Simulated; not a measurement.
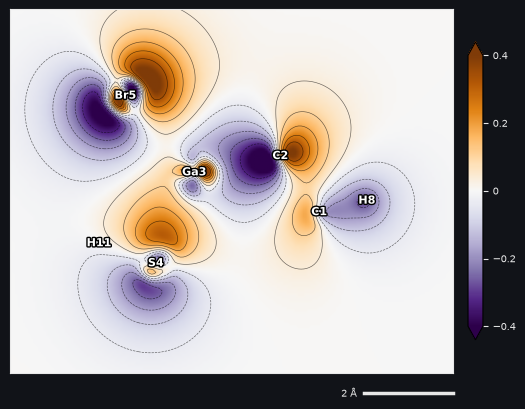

Figure. C₂H₆BrGaS (SMILES C[CH2][Ga]([SH])[Br]). The HOMO−1 on the plane of atoms Ga3, S4 and H11 (values in Å⁻³ᐟ²; the overall sign is arbitrary).

Geometry: PBE0-D4/def2-TZVP.

Computed with an electronic-structure code, RKS PBE0-D4/def2-TZVPP.

Input file:

```
crystal:
  periodic: [false, false, false]
  atoms:
    - {symbol: C, position_ang: [-1.160232, 0.506860, 1.051048]}
    - {symbol: C, position_ang: [-0.245652, 0.980013, -0.071013]}
    - {symbol: Ga, position_ang: [0.903871, -0.426907, -0.808577]}
    - {symbol: S, position_ang: [0.890962, -2.504636, -0.090056]}
    - {symbol: Br, position_ang: [2.380967, 0.011385, -2.518976]}
    - {symbol: H, position_ang: [-1.836222, -0.284071, 0.717630]}
    - {symbol: H, position_ang: [-0.593526, 0.111405, 1.897319]}
    - {symbol: H, position_ang: [-1.778938, 1.326068, 1.428095]}
    - {symbol: H, position_ang: [-0.816613, 1.390736, -0.909304]}
    - {symbol: H, position_ang: [0.417088, 1.784425, 0.262312]}
    - {symbol: H, position_ang: [1.838284, -2.895289, -0.958479]}
basis:
  gaussian: {orbitals: def2-TZVPP}
hamiltonian: {xc: pbe0, dispersion: d4}
output: {orbitals: {seedname: orbitals}}
```

Command:

```sh
dft run in.yaml --threads 4 --pin off --events-out ev --progress --plain --max-ram 10444MiB
```

What is the character of this orbital?

By Hirshfeld shares it lies mainly on Br5 (about 45 %), S4 (about 15 %), C2 (about 15 %) and Ga3 (about 10 %). Its energy is −7.87 eV.

Timing: the PBE0-D4/def2-TZVPP single point behind this (11 atoms in its input) took 7.5 s on 4 threads of Arm Neoverse V1. The host was shared, and the program was a development build.
